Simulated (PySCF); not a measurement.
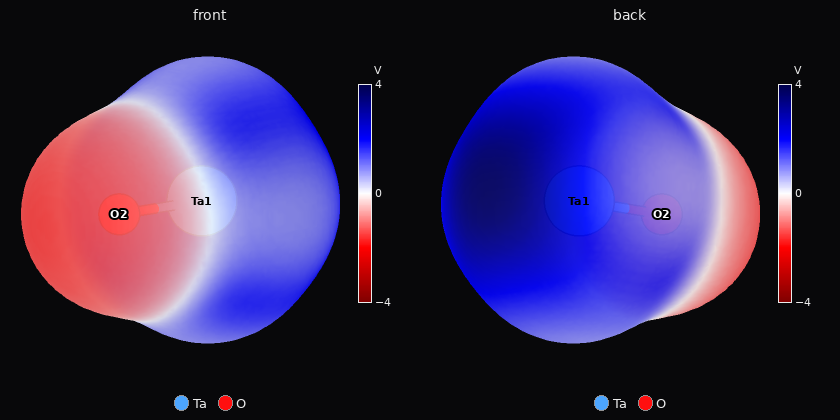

Figure. TaO (doublet). The molecular electrostatic potential painted on the density surface at 0.004 e/bohr³, seen from the front and from behind; red is negative and blue positive.

Core potentials replace the inner electrons of Ta.

Computed with PBE0/def2-TZVPP, non-relativistic Hamiltonian with scalar-relativistic core potentials where named, at a bond length of 1.682 Å in PySCF.

Which sites attract a positive test charge, and which a negative one?

A positive charge is drawn to the negative regions and a negative charge to the positive ones. The most negative region (about −1.5 V, or −35 kcal/mol for a unit charge) lies over O2, the most positive (about +3.7 V, or +85 kcal/mol for a unit charge) over Ta1. O2 is a likely acceptor of a hydrogen bond.
